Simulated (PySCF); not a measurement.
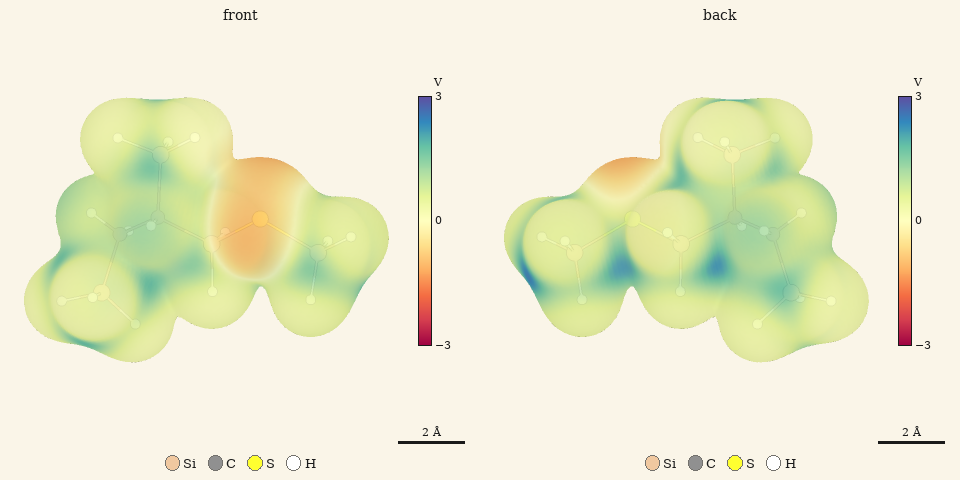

The picture shows: C2H14SSi4 (SMILES [SiH3]C[C@H]([SiH3])[SiH2]S[SiH3]). The electrostatic potential painted on the density surface at 0.004 e/bohr³, seen from the front and from behind; red is negative and blue positive.

Geometry: GFN2-xTB.

These are results of PBE0/pcSseg-1, SCF density, gas phase, non-relativistic in PySCF 2.14.0, not measurements.

Input

```
{"job": {"kind": "nmr", "xc": "PBE0", "basis": "pcSseg-1"}, "charge": 0, "multiplicity": 1}
Si    -2.352439    -1.686569    -1.162918
C     -2.065306    -0.003219    -0.327357
C     -0.850478     0.075226     0.606567
Si    -0.997445     1.605024     1.752724
Si     0.776844     0.056412    -0.353677
S      2.362450     0.081296     1.101927
Si     4.118057     0.004242    -0.113354
H     -2.379034    -2.733898    -0.140141
H     -1.302042    -1.973591    -2.140491
H     -3.642785    -1.644192    -1.854744
H     -1.982931     0.775142    -1.089469
H     -2.967875     0.236577     0.243849
H     -0.858141    -0.804258     1.259509
H     -2.271523     1.489254     2.472162
H      0.106032     1.670559     2.701793
H     -1.040613     2.806745     0.912840
H      0.929511     1.237488    -1.206046
H      0.992012    -1.140836    -1.166920
H      4.145605     1.183134    -0.970685
H      5.193682    -0.009464     0.860961
H      4.077497    -1.208130    -0.922895
```

Run with:

```sh
OMP_NUM_THREADS=1 python probes_run.py task.json out
```

### Where is the surface potential most negative and most positive?

The most negative region (about −1.1 V, or −25 kcal/mol for a unit charge) lies over S6, the most positive (about +2.2 V, or +51 kcal/mol for a unit charge) over Si5 and Si7.

Run time: the PBE0/pcSseg-1 NMR shielding run behind this (21 atoms in its input) took 58 s of wall time on one thread of Arm Neoverse V2, with a peak memory of 1 GiB. The host was shared, so the time is rough.
